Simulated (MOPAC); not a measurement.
C3H3CuO: geometry relaxation (part 1 of 2)

System: C3H3CuO (Cu(CO)(vinyl)), SMILES C=[CH][Cu]<-[C-]#[O+].
Method: PM7, closed shell, dispersion built in, COSMO solvent dmso (MOPAC 23.2.5).

The atoms were displaced at random from an optimised geometry.

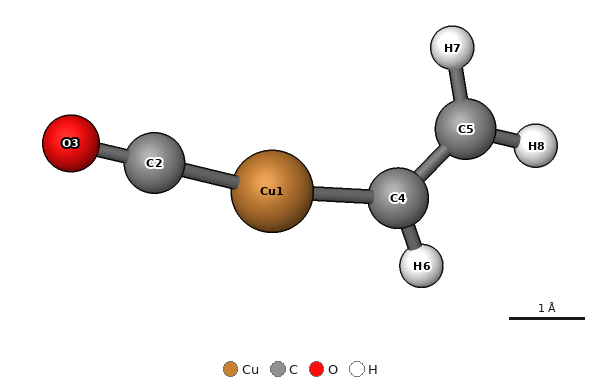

*The structure as given in the input (ball-and-stick view, seen at a tilt; atoms are numbered from 1 in the order of the input). Sticks mark near contacts.*

Bond lengths as drawn: C–C 1.36 Å, C–Cu 1.80 to 1.88 Å, C–H 1.02 to 1.12 Å and C–O 1.21 Å.

### The input (run.mop)
```
gnorm=0.1 lbfgs precise cycles=300 eps=46.8 pm7 aux(precision=6) t=10m threads=1
PM7 optimise

Cu -0.055458 1 -0.545052 1 1.044426 1
C -0.028626 1 -0.410408 1 2.843402 1
O -0.158377 1 -0.289621 1 4.044894 1
C -0.012841 1 -0.384315 1 -0.824838 1
C 0.172450 1 0.659441 1 -1.683419 1
H -0.306647 1 -1.193742 1 -1.374992 1
H 0.400126 1 1.690908 1 -1.302583 1
H 0.174657 1 0.578660 1 -2.745263 1
```

Machine: 1 thread of Arm Neoverse V2, 24 GiB of memory available, shared host.

Command:
```bash
mopac run.mop
```

### Output
```
MOPAC v23.2.5
PM7 CALCULATION RESULTS

 *  PM7        - The PM7 Hamiltonian to be used
 *  EPS=46.8   - USE COSMO IMPLICIT SOLVATION MODEL
 *  PRECISE    - TIGHTER CRITERIA TO BE USED
 *  LBFGS      - USE THE LBFGS GEOMETRY OPTIMIZER
 *  THREADS=1  - MULTI-THREADING NOT USED
 *  CYCLES=    - DO A MAXIMUM OF 300 STEPS
 *  GNORM      - EXIT WHEN GRADIENT NORM DROPS BELOW 0.100
 *  AUX        - OUTPUT AUXILIARY INFORMATION
gnorm=0.1 lbfgs precise cycles=300 eps=46.8 pm7 aux(precision=6) t=10m threads=1
 PM7 optimise

   ATOM   CHEMICAL          X               Y               Z
  NUMBER   SYMBOL      (ANGSTROMS)     (ANGSTROMS)     (ANGSTROMS)

     1      Cu         -0.05545800  *  -0.54505200  *   1.04442600  *
     2       C         -0.02862600  *  -0.41040800  *   2.84340200  *
     3       O         -0.15837700  *  -0.28962100  *   4.04489400  *
     4       C         -0.01284100  *  -0.38431500  *  -0.82483800  *
     5       C          0.17245000  *   0.65944100  *  -1.68341900  *
     6       H         -0.30664700  *  -1.19374200  *  -1.37499200  *
     7       H          0.40012600  *   1.69090800  *  -1.30258300  *
     8       H          0.17465700  *   0.57866000  *  -2.74526300  *

          CARTESIAN COORDINATES

    NO.       ATOM           X           Y           Z

     1        Cu         -0.0555     -0.5451      1.0444
     2         C         -0.0286     -0.4104      2.8434
     3         O         -0.1584     -0.2896      4.0449
     4         C         -0.0128     -0.3843     -0.8248
     5         C          0.1725      0.6594     -1.6834
     6         H         -0.3066     -1.1937     -1.3750
     7         H          0.4001      1.6909     -1.3026
     8         H          0.1747      0.5787     -2.7453

           Empirical Formula: C3 H3 O Cu  =     8 atoms

      MOLECULAR POINT GROUP   :   C1

      RHF CALCULATION, NO. OF DOUBLY OCCUPIED LEVELS = 16

          Geometry optimization using L-BFGS
 CYCLE:     1 TIME:   0.008 TIME LEFT: 10.00M  GRAD.:   355.112 HEAT:  35.87428
 CYCLE:     2 TIME:   0.008 TIME LEFT: 10.00M  GRAD.:   343.390 HEAT:  34.63114
 CYCLE:     3 TIME:   0.004 TIME LEFT: 10.00M  GRAD.:   223.469 HEAT:  18.19557
 CYCLE:     4 TIME:   0.008 TIME LEFT: 10.00M  GRAD.:   343.388 HEAT:  34.63076
 CYCLE:     5 TIME:   0.004 TIME LEFT: 10.00M  GRAD.:  1393.811 HEAT:  118.9164
 CYCLE:     6 TIME:   0.008 TIME LEFT: 10.00M  GRAD.:   154.806 HEAT:  18.32242
 CYCLE:     7 TIME:   0.004 TIME LEFT: 10.00M  GRAD.:   114.450 HEAT:  15.10642
 CYCLE:     8 TIME:   0.008 TIME LEFT: 10.00M  GRAD.:   137.231 HEAT:  13.81522
 CYCLE:     9 TIME:   0.008 TIME LEFT: 10.00M  GRAD.:    92.999 HEAT:  12.46883
 CYCLE:    10 TIME:   0.004 TIME LEFT: 10.00M  GRAD.:   238.318 HEAT:  11.37027
 CYCLE:    11 TIME:   0.008 TIME LEFT: 10.00M  GRAD.:    54.967 HEAT:  9.359863
 CYCLE:    12 TIME:   0.004 TIME LEFT: 10.00M  GRAD.:    41.444 HEAT:  8.614359
 CYCLE:    13 TIME:   0.004 TIME LEFT: 10.00M  GRAD.:    45.415 HEAT:  8.048836
 CYCLE:    14 TIME:   0.008 TIME LEFT: 10.00M  GRAD.:    35.980 HEAT:  6.346040
 CYCLE:    15 TIME:   0.004 TIME LEFT: 10.00M  GRAD.:    32.832 HEAT:  5.391601
 CYCLE:    16 TIME:   0.008 TIME LEFT: 10.00M  GRAD.:    32.038 HEAT:  4.794145
 CYCLE:    17 TIME:   0.004 TIME LEFT: 10.00M  GRAD.:    13.308 HEAT:  4.388960
 CYCLE:    18 TIME:   0.008 TIME LEFT: 10.00M  GRAD.:     5.820 HEAT:  4.567419
 CYCLE:    19 TIME:   0.004 TIME LEFT: 10.00M  GRAD.:     8.233 HEAT:  4.522319
 CYCLE:    20 TIME:   0.008 TIME LEFT: 10.00M  GRAD.:     8.830 HEAT:  4.502095
 CYCLE:    21 TIME:   0.004 TIME LEFT: 10.00M  GRAD.:    12.046 HEAT:  4.439532
 CYCLE:    22 TIME:   0.004 TIME LEFT: 10.00M  GRAD.:    23.987 HEAT:  4.512947
 CYCLE:    23 TIME:   0.008 TIME LEFT: 10.00M  GRAD.:     3.609 HEAT:  4.423484
 CYCLE:    24 TIME:   0.004 TIME LEFT: 10.00M  GRAD.:     3.016 HEAT:  4.421034
 CYCLE:    25 TIME:   0.008 TIME LEFT: 10.00M  GRAD.:     7.767 HEAT:  4.500548
 CYCLE:    26 TIME:   0.004 TIME LEFT: 10.00M  GRAD.:     3.317 HEAT:  4.507434
 CYCLE:    27 TIME:   0.004 TIME LEFT: 10.00M  GRAD.:     5.041 HEAT:  4.382090
 CYCLE:    28 TIME:   0.004 TIME LEFT: 10.00M  GRAD.:     4.632 HEAT:  4.414458
 CYCLE:    29 TIME:   0.008 TIME LEFT: 10.00M  GRAD.:     4.644 HEAT:  4.393180
 CYCLE:    30 TIME:   0.004 TIME LEFT: 10.00M  GRAD.:     2.563 HEAT:  4.390207
 CYCLE:    31 TIME:   0.008 TIME LEFT: 10.00M  GRAD.:     1.564 HEAT:  4.327139
 CYCLE:    32 TIME:   0.004 TIME LEFT: 10.00M  GRAD.:     1.343 HEAT:  4.332364
 CYCLE:    33 TIME:   0.008 TIME LEFT: 10.00M  GRAD.:     2.140 HEAT:  4.335446
 CYCLE:    34 TIME:   0.004 TIME LEFT: 10.00M  GRAD.:     1.198 HEAT:  4.294691
 CYCLE:    35 TIME:   0.004 TIME LEFT: 10.00M  GRAD.:     0.925 HEAT:  4.290415
 CYCLE:    36 TIME:   0.004 TIME LEFT: 10.00M  GRAD.:     1.682 HEAT:  4.286373
 CYCLE:    37 TIME:   0.008 TIME LEFT: 10.00M  GRAD.:     1.944 HEAT:  4.282543
 CYCLE:    38 TIME:   0.004 TIME LEFT: 10.00M  GRAD.:     3.597 HEAT:  4.392584
 CYCLE:    39 TIME:   0.004 TIME LEFT: 10.00M  GRAD.:     2.608 HEAT:  4.398954
 CYCLE:    40 TIME:   0.008 TIME LEFT: 10.00M  GRAD.:     2.370 HEAT:  4.312712
 CYCLE:    41 TIME:   0.004 TIME LEFT: 10.00M  GRAD.:     2.697 HEAT:  4.388558
 CYCLE:    42 TIME:   0.008 TIME LEFT: 10.00M  GRAD.:     3.698 HEAT:  4.549359
 CYCLE:    43 TIME:   0.004 TIME LEFT: 10.00M  GRAD.:     4.631 HEAT:  4.455670
 CYCLE:    44 TIME:   0.004 TIME LEFT: 10.00M  GRAD.:     6.529 HEAT:  4.470252
 CYCLE:    45 TIME:   0.008 TIME LEFT: 10.00M  GRAD.:     4.669 HEAT:  4.419200
 CYCLE:    46 TIME:   0.004 TIME LEFT: 10.00M  GRAD.:     5.849 HEAT:  4.619385
 CYCLE:    47 TIME:   0.004 TIME LEFT: 10.00M  GRAD.:     7.066 HEAT:  4.589152
 CYCLE:    48 TIME:   0.008 TIME LEFT: 10.00M  GRAD.:    13.207 HEAT:  4.630684
 CYCLE:    49 TIME:   0.004 TIME LEFT: 10.00M  GRAD.:    12.361 HEAT:  4.580606
 CYCLE:    50 TIME:   0.004 TIME LEFT: 10.00M  GRAD.:    22.678 HEAT:  4.723236
 CYCLE:    51 TIME:   0.008 TIME LEFT: 10.00M  GRAD.:    96.869 HEAT:  5.009952
 CYCLE:    52 TIME:   0.004 TIME LEFT: 10.00M  GRAD.:    38.388 HEAT:  5.028362
 CYCLE:    53 TIME:   0.008 TIME LEFT:  9.99M  GRAD.:    35.747 HEAT:  5.056920
 CYCLE:    54 TIME:   0.004 TIME LEFT:  9.99M  GRAD.:    34.152 HEAT:  4.733101
 CYCLE:    55 TIME:   0.004 TIME LEFT:  9.99M  GRAD.:    51.792 HEAT:  5.020816
 CYCLE:    56 TIME:   0.008 TIME LEFT:  9.99M  GRAD.:   108.521 HEAT:  6.846139
 CYCLE:    57 TIME:   0.008 TIME LEFT:  9.99M  GRAD.:    47.774 HEAT:  4.957212
 CYCLE:    58 TIME:   0.004 TIME LEFT:  9.99M  GRAD.:    51.476 HEAT:  5.524410
 CYCLE:    59 TIME:   0.004 TIME LEFT:  9.99M  GRAD.:    26.102 HEAT:  4.422308
 CYCLE:    60 TIME:   0.008 TIME LEFT:  9.99M  GRAD.:   199.436 HEAT:  12.27717
 CYCLE:    61 TIME:   0.004 TIME LEFT:  9.99M  GRAD.:    95.798 HEAT:  7.462801
 CYCLE:    62 TIME:   0.008 TIME LEFT:  9.99M  GRAD.:    84.893 HEAT:  5.408445
 CYCLE:    63 TIME:   0.008 TIME LEFT:  9.99M  GRAD.:   176.611 HEAT:  16.29436
 CYCLE:    64 TIME:   0.004 TIME LEFT:  9.99M  GRAD.:   125.837 HEAT:  8.684308
 CYCLE:    65 TIME:   0.004 TIME LEFT:  9.99M  GRAD.:   422.029 HEAT:  34.83102
 CYCLE:    66 TIME:   0.008 TIME LEFT:  9.99M  GRAD.:   264.994 HEAT:  35.39587
 CYCLE:    67 TIME:   0.004 TIME LEFT:  9.99M  GRAD.:   532.307 HEAT:  50.59695
 CYCLE:    68 TIME:   0.008 TIME LEFT:  9.99M  GRAD.:   372.973 HEAT:  64.09783
 CYCLE:    69 TIME:   0.004 TIME LEFT:  9.99M  GRAD.:   431.992 HEAT:  44.35899
 CYCLE:    70 TIME:   0.008 TIME LEFT:  9.99M  GRAD.:  1144.926 HEAT:  136.9662
 CYCLE:    71 TIME:   0.008 TIME LEFT:  9.99M  GRAD.:   407.152 HEAT:  104.9628
 CYCLE:    72 TIME:   0.004 TIME LEFT:  9.99M  GRAD.:   319.384 HEAT:  60.05083
 CYCLE:    73 TIME:   0.008 TIME LEFT:  9.99M  GRAD.:   393.320 HEAT:  63.83182
 CYCLE:    74 TIME:   0.004 TIME LEFT:  9.99M  GRAD.:   463.598 HEAT:  65.21654
 CYCLE:    75 TIME:   0.004 TIME LEFT:  9.99M  GRAD.:   473.177 HEAT:  72.52025
 CYCLE:    76 TIME:   0.008 TIME LEFT:  9.99M  GRAD.:   478.240 HEAT:  126.7946
 CYCLE:    77 TIME:   0.008 TIME LEFT:  9.99M  GRAD.:   550.442 HEAT:  202.6549
 CYCLE:    78 TIME:   0.008 TIME LEFT:  9.99M  GRAD.:   812.835 HEAT:  225.6523
 CYCLE:    79 TIME:   0.004 TIME LEFT:  9.99M  GRAD.:   512.763 HEAT:  181.9624
 CYCLE:    80 TIME:   0.008 TIME LEFT:  9.99M  GRAD.:   237.595 HEAT:  183.7778
 CYCLE:    81 TIME:   0.008 TIME LEFT:  9.99M  GRAD.:   504.817 HEAT:  156.3503
 CYCLE:    82 TIME:   0.004 TIME LEFT:  9.99M  GRAD.:   362.058 HEAT:  104.1658
 CYCLE:    83 TIME:   0.008 TIME LEFT:  9.99M  GRAD.:   463.685 HEAT:  133.7375
 CYCLE:    84 TIME:   0.008 TIME LEFT:  9.99M  GRAD.:   421.245 HEAT:  115.2359
 CYCLE:    85 TIME:   0.004 TIME LEFT:  9.99M  GRAD.:   407.505 HEAT:  134.3709
 CYCLE:    86 TIME:   0.008 TIME LEFT:  9.99M  GRAD.:   336.189 HEAT:  101.6954
 CYCLE:    87 TIME:   0.008 TIME LEFT:  9.99M  GRAD.:   484.413 HEAT:  123.1559
 CYCLE:    88 TIME:   0.008 TIME LEFT:  9.99M  GRAD.:   418.469 HEAT:  197.6109
 CYCLE:    89 TIME:   0.008 TIME LEFT:  9.99M  GRAD.:   337.666 HEAT:  213.5335
 CYCLE:    90 TIME:   0.004 TIME LEFT:  9.99M  GRAD.:  1475.899 HEAT:  155.7229
 CYCLE:    91 TIME:   0.008 TIME LEFT:  9.99M  GRAD.:   549.945 HEAT:  87.40427
 CYCLE:    92 TIME:   0.008 TIME LEFT:  9.99M  GRAD.:   606.303 HEAT:  120.6257
 CYCLE:    93 TIME:   0.008 TIME LEFT:  9.99M  GRAD.:   371.584 HEAT:  70.47175
 CYCLE:    94 TIME:   0.004 TIME LEFT:  9.99M  GRAD.:  2002.078 HEAT:  276.9918
 CYCLE:    95 TIME:   0.008 TIME LEFT:  9.99M  GRAD.:   327.244 HEAT:  51.04853
 CYCLE:    96 TIME:   0.008 TIME LEFT:  9.99M  GRAD.:   537.936 HEAT:  118.9780
 CYCLE:    97 TIME:   0.004 TIME LEFT:  9.99M  GRAD.:   471.160 HEAT:  128.2830

           HEAT OF FORMATION IS ESSENTIALLY STATIONARY

          CURRENT BEST VALUE OF HEAT OF FORMATION =      4.282544

 gnorm=0.1 lbfgs precise cycles=300 eps=46.8 pm7 aux(precision=6) t=10m threads=1
 PM7 optimise

 Cu     0.00910411 +1  -0.50589701 +1   0.94858012 +1
  C    -0.08838931 +1  -0.34229660 +1   3.07865138 +1
  O    -0.14122367 +1  -0.26290195 +1   4.21295545 +1
  C    -0.06370171 +1  -0.44198827 +1  -1.03247616 +1
  C     0.18899224 +1   0.66972654 +1  -1.71088363 +1
  H    -0.32425498 +1  -1.37248774 +1  -1.48346352 +1
  H     0.44726581 +1   1.60417188 +1  -1.24613618 +1
  H     0.15749147 +1   0.75754420 +1  -2.78130517 +1

 -------------------------------------------------------------------------------
 gnorm=0.1 lbfgs precise cycles=300 eps=46.8 pm7 aux(precision=6) t=10m threads=1
 PM7 optimise

     HERBERTS TEST WAS SATISFIED IN BFGS
     SCF FIELD WAS ACHIEVED

                              PM7 CALCULATION

          FINAL HEAT OF FORMATION =          4.28254 KCAL/MOL =      17.91816 KJ/MOL
          VAN DER WAALS AREA      =        123.98 SQUARE ANGSTROMS

          DIELECTRIC ENERGY       =         -1.01259 EV
          COSMO AREA              =        123.98 SQUARE ANGSTROMS
          COSMO VOLUME            =         99.99 CUBIC ANGSTROMS

          GRADIENT NORM           =          1.94414          =       0.68736 PER ATOM
          IONIZATION POTENTIAL    =          7.315197 EV
          HOMO LUMO ENERGIES (EV) =         -7.315  1.243
          NO. OF FILLED LEVELS    =         16
          MOLECULAR WEIGHT        =        118.6021         POINT GROUP:  C1

          MOLECULAR DIMENSIONS (Angstroms)

            Atom       Atom       Distance
            H     8    O     3     7.07462
            H     7    H     6     3.07578
            H     8   Cu     1     0.19127

          SCF CALCULATIONS        =        100

          WALL-CLOCK TIME         =      0.586 SECONDS
          COMPUTATION TIME        =      0.471 SECONDS

   ATOM   CHEMICAL          X               Y               Z
  NUMBER   SYMBOL      (ANGSTROMS)     (ANGSTROMS)     (ANGSTROMS)

     1      Cu          0.00910411  *  -0.50589701  *   0.94858012  *
     2       C         -0.08838931  *  -0.34229660  *   3.07865138  *
     3       O         -0.14122367  *  -0.26290195  *   4.21295545  *
     4       C         -0.06370171  *  -0.44198827  *  -1.03247616  *
     5       C          0.18899224  *   0.66972654  *  -1.71088363  *
     6       H         -0.32425498  *  -1.37248774  *  -1.48346352  *
     7       H          0.44726581  *   1.60417188  *  -1.24613618  *
     8       H          0.15749147  *   0.75754420  *  -2.78130517  *

                             CARTESIAN COORDINATES

   1   Cu        0.009104112    -0.505897015     0.948580123
   2    C       -0.088389307    -0.342296595     3.078651384
   3    O       -0.141223671    -0.262901955     4.212955448
   4    C       -0.063701709    -0.441988268    -1.032476159
   5    C        0.188992243     0.669726536    -1.710883631
   6    H       -0.324254984    -1.372487737    -1.483463518
   7    H        0.447265815     1.604171881    -1.246136178
   8    H        0.157491474     0.757544204    -2.781305167

           Empirical Formula: C3 H3 O Cu  =     8 atoms

      MOLECULAR POINT GROUP   :   C1

                  EIGENVALUES
 -33.35883 -25.11978 -20.73300 -18.59974 -15.59961 -15.59715 -14.87266 -13.87427
 -12.95559  -9.72888  -9.49808  -7.67103  -7.67103  -7.42544  -7.42478  -7.31520
   1.24345   1.24640   2.15967   4.44551   6.29845   6.50543   6.89157   7.53054
   7.87399  30.03355  30.05550  31.13392

              NET ATOMIC CHARGES AND DIPOLE CONTRIBUTIONS

  ATOM NO.   TYPE          CHARGE      No. of ELECS.   s-Pop       p-Pop       d-Pop
    1         Cu           0.578986       10.4210     0.38162     0.05418     9.98522
    2          C           0.538108        3.4619     1.65453     1.80736
    3          O          -0.429608        6.4296     1.83795     4.59166
    4          C          -0.459652        4.4597     1.19748     3.26217
    5          C          -0.480731        4.4807     1.08237     3.39836
    6          H           0.051572        0.9484     0.94843
    7          H           0.115424        0.8846     0.88458
    8          H           0.085901        0.9141     0.91410
 DIPOLE           X         Y         Z       TOTAL
 POINT-CHG.     0.025    -1.458     5.926     6.103
 HYBRID        -0.093     0.195     0.549     0.591
 SUM           -0.068    -1.262     6.475     6.598

          ATOMIC ORBITAL ELECTRON POPULATIONS

     Atom    s        px        py        pz      x^2-y^2     xz        z^2       yz        xy
    1 Cu   0.38162   0.00101   0.00159   0.05158   2.00000   1.99978   1.98557   1.99987   2.00000
    2  C   1.65453   0.43322   0.43479   0.93935
    3  O   1.83795   1.56769   1.56726   1.45672
    4  C   1.19748   0.80990   0.97889   1.47339
    5  C   1.08237   1.19746   1.10121   1.09969
    6  H   0.94843
    7  H   0.88458
    8  H   0.91410

 *                    *
 * JOB ENDED NORMALLY *
 *                    *

 TOTAL JOB TIME:             0.59 SECONDS

 == MOPAC DONE ==
```

### Trajectory as extended XYZ (Å, eV, eV/Å), 26 of the 97 frames kept, from step=0 to step=96
```
8
Properties=species:S:1:pos:R:3:forces:R:3 step=0 energy=1.55566
Cu   -0.0555   -0.5451    1.0444    0.1648  -0.4299  -3.3098
C    -0.0286   -0.4104    2.8434   -1.0362   1.1536  11.7572
O    -0.1584   -0.2896    4.0449    0.9602  -0.7227  -6.8966
C    -0.0128   -0.3843   -0.8248    0.0238   3.0690  -3.5411
C     0.1724    0.6594   -1.6834    0.5517   0.2223   2.6573
H    -0.3066   -1.1937   -1.3750   -0.3259  -2.2883  -0.1284
H     0.4001    1.6909   -1.3026   -0.1970  -1.1026  -0.5529
H     0.1747    0.5787   -2.7453   -0.1414   0.0987   0.0143
8
Properties=species:S:1:pos:R:3:forces:R:3 step=4 energy=5.15670
Cu   -0.0477   -0.5550    0.9504    0.1156  -0.1398   1.6535
C    -0.0463   -0.3896    3.0461    4.1789  -4.0348 -40.8362
O    -0.1456   -0.2980    3.9551   -4.2650   4.0964  40.9181
C    -0.0314   -0.3164   -0.9369   -2.2375  -8.7166   5.0501
C     0.2049    0.6695   -1.6113    1.7964   8.4834  -7.5033
H    -0.3128   -1.2536   -1.3592   -0.0421  -0.7320  -0.1555
H     0.3978    1.6693   -1.3144    0.2877   0.4544   0.1237
H     0.1665    0.5797   -2.7439    0.1661   0.5890   0.7497
8
Properties=species:S:1:pos:R:3:forces:R:3 step=8 energy=0.54070
Cu   -0.0487   -0.5543    0.9804    0.1612  -0.2097   0.1887
C    -0.0378   -0.3996    2.9401    0.0105  -0.0822  -1.2370
O    -0.1535   -0.2900    4.0395   -0.1107   0.2631   2.8695
C    -0.0327   -0.3624   -0.8916   -0.0439   1.0620  -1.7699
C     0.2004    0.6982   -1.6625   -0.1209  -0.5735   0.1141
H    -0.3124   -1.2476   -1.3679   -0.1239  -1.1425  -0.2593
H     0.4001    1.6774   -1.3111    0.1764   0.2410  -0.0122
H     0.1699    0.5841   -2.7408    0.0512   0.4418   0.1061
8
Properties=species:S:1:pos:R:3:forces:R:3 step=12 energy=0.34903
Cu   -0.0381   -0.5667    0.9534    0.1071  -0.0396   0.2126
C    -0.0466   -0.3936    2.9866   -0.2174   0.1237   0.8753
O    -0.1515   -0.2833    4.1142    0.1397  -0.0161  -0.0992
C    -0.0552   -0.3567   -0.9614   -0.0056  -0.0722  -0.2635
C     0.2152    0.7256   -1.6811   -0.5307  -1.2058  -0.0195
H    -0.3187   -1.3142   -1.3739    0.0865   0.1178  -0.2509
H     0.4095    1.6866   -1.3136    0.2479   0.4732   0.1369
H     0.1705    0.6080   -2.7384    0.1723   0.6189  -0.5918
8
Properties=species:S:1:pos:R:3:forces:R:3 step=15 energy=0.20789
Cu   -0.0079   -0.5688    0.9533   -0.0004   0.1156   0.3184
C    -0.0813   -0.3767    3.0936   -0.0305   0.0181  -0.0070
O    -0.1385   -0.2706    4.2263    0.0198  -0.0001  -0.0768
C    -0.0835   -0.4004   -1.0109    0.3225   0.5507  -0.4730
C     0.1860    0.6808   -1.7377   -0.0193   0.1246   0.7966
H    -0.3160   -1.3500   -1.4244   -0.1107  -0.1536  -0.2268
H     0.4340    1.6635   -1.3128   -0.1332  -0.5971  -0.1210
H     0.1925    0.7282   -2.8015   -0.0482  -0.0582  -0.2104
8
Properties=species:S:1:pos:R:3:forces:R:3 step=19 energy=0.19523
Cu   -0.0069   -0.5516    0.9664    0.0164   0.0661  -0.0567
C    -0.0851   -0.3737    3.0900   -0.0144   0.0348   0.0076
O    -0.1369   -0.2702    4.2218    0.0053  -0.0034   0.0153
C    -0.0659   -0.4030   -1.0107   -0.0617  -0.2449   0.0732
C     0.1870    0.6847   -1.7256    0.0629   0.1135  -0.1375
H    -0.3216   -1.3444   -1.4473    0.0054  -0.0400  -0.0581
H     0.4296    1.6378   -1.3060    0.0424   0.0938   0.0977
H     0.1852    0.7263   -2.8025   -0.0564  -0.0201   0.0584
```
